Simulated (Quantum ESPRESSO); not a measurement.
# Dipole at the next field: Nb2NO2 MXene, 1 layer

**Set-up.** Quantum ESPRESSO 7.5, PBEsol, GBRV ultrasoft; sawtooth field along the normal with dipole correction, ions clamped, threshold 1e-9 Ry; cell area 8.494 Å².

| field (V/Å) | dipole (e Å a cell) |
| --- | --- |
| 0 | 0.00002 |
| 0.1 | 0.02613 |
| 0.2 | 0.05213 |

To predict: What is the dipole at 0.4 V/Å, and what electrostatic thickness 4πα/A follows from the rows?

**Worked estimate.** The slope is (0.05213 − (0.00002))/0.2 = 0.2606 e Å²/V, so 4πα/A = 180.95 × 0.2606/8.494 = 5.55 Å. Linear response gives p = 0.00002 + 0.2606 × (0.4) = 0.10424 e Å; a parabola through the three rows gives 0.10380.

**The withheld run.** p = 0.10431 e Å. The line misses by 0.1 % of the induced dipole and the parabola by 0.5 %. The response is linear over this range.

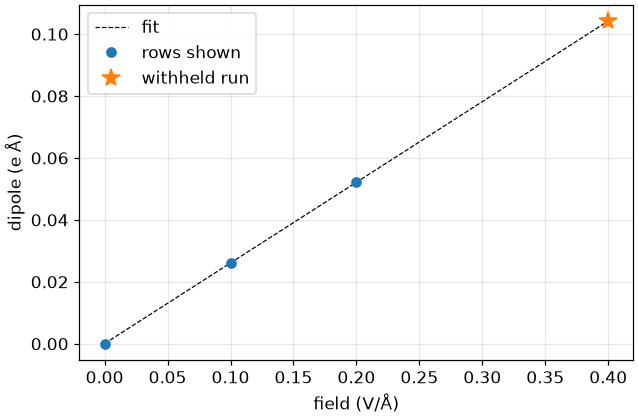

The rows shown, the fit and the withheld run.

**Limits.** Electrons alone respond; local and semilocal functionals tend to overscreen.

Wall times in the study that this comes from, which may hold more runs than are used here (Quantum ESPRESSO's pw.x, SCF, PBEsol, Nb2NO2, 5 atoms, k-mesh 12×12×1, cutoff 40 Ry): 4 runs, 61 to 85 s each, on 4 MPI ranks of Arm Neoverse V2, shared host.
